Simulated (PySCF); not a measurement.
C₄H₁₀OP₂Si₂

```xyz
19

C    -2.9179    0.7896    2.5909
C    -2.7499    0.3489    1.1596
O    -3.6151    0.4099    0.3198
C    -1.4293   -0.1537    0.8755
C    -0.3308   -0.5881    0.6118
Si    1.3928   -1.1146    0.1603
P     2.6777    0.3783    1.2598
Si    1.6107   -1.1009   -2.1752
P     1.4486    1.0349   -2.8427
H    -2.6971   -0.0425    3.2569
H    -2.2095    1.5874    2.8085
H    -3.9329    1.1414    2.7566
H     1.5902   -2.4109    0.8267
H     2.5390    1.3671    0.2979
H     3.8593   -0.0773    0.6984
H     0.6369   -1.9808   -2.8330
H     2.9441   -1.5368   -2.6178
H     0.1578    1.2069   -2.3748
H     1.0156    0.7506   -4.1229
```

Geometry: GFN2-xTB.

All numbers below come from PBE0/pcSseg-1, SCF density, gas phase, non-relativistic in PySCF.

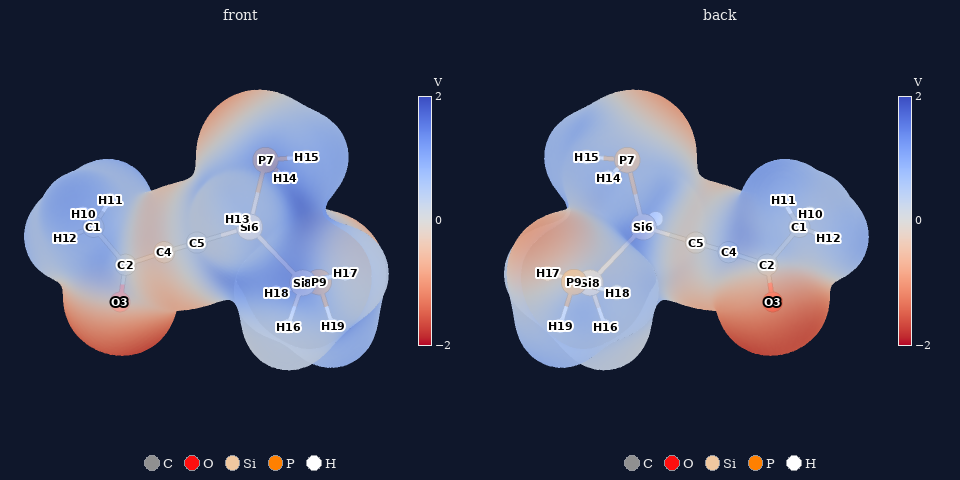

Figure 1. The electrostatic potential painted on the density surface at 0.002 e/bohr³, seen from the front and from behind; red is negative and blue positive.

Question: Which sites attract a positive test charge, and which a negative one?

Answer: A positive charge is drawn to the negative regions and a negative charge to the positive ones. The most negative region (about −1.6 V, or −37 kcal/mol for a unit charge) lies over O3, the most positive (about +1.4 V, or +32 kcal/mol for a unit charge) over Si6. O3 is a likely acceptor of a hydrogen bond.

Question: How polar is the molecule by this calculation?

Answer: Its dipole moment is 2.05 D.

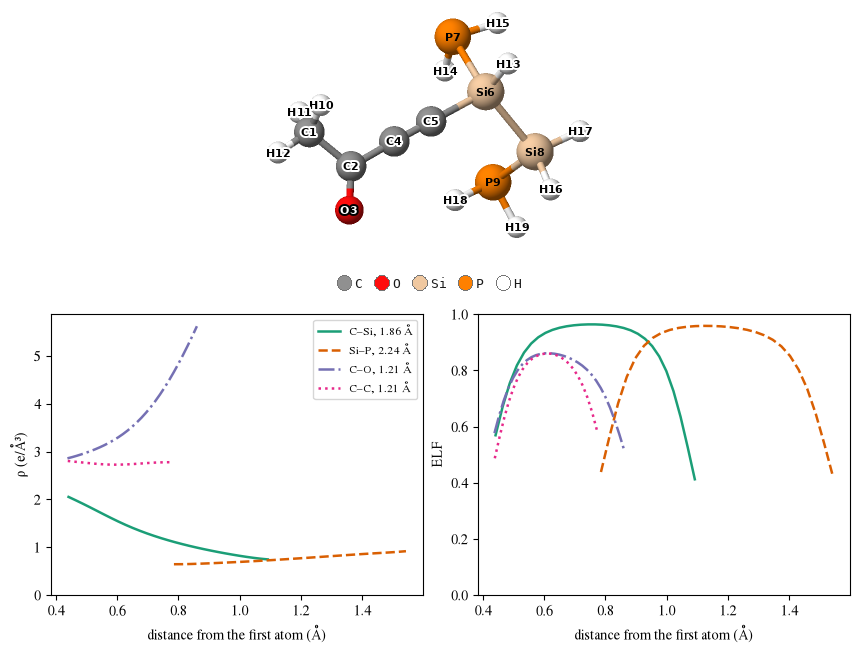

Figure 2. Electron density and electron localisation function along straight lines between neighbouring atoms. The curves leave out the atomic cores. The structure is drawn too.

Question: What kind of bonding do the profiles show?

Answer: C–Si (1.86 Å): ρ at the midpoint is about 0.9 e/Å³; the ELF peaks at about 0.95 between the atoms, as expected for a shared electron pair.
Si–P (2.24 Å): the density is about 0.74 e/Å³ at the midpoint; the ELF peaks at about 0.95 between the atoms, as expected for a shared electron pair.
C–O (1.21 Å): the density is about 3.3 e/Å³ at the midpoint; the ELF peaks at about 0.85 between the atoms: a multiple bond.
C–C (1.21 Å): the density is about 2.7 e/Å³ at the midpoint; the ELF peaks at about 0.85 between the atoms: a multiple bond.

Timing: the PBE0/pcSseg-1 NMR shielding run behind this (19 atoms in its input) took 2 min of wall time on one thread of Arm Neoverse N1, with a peak memory of 1.1 GiB. The host was shared with other jobs.
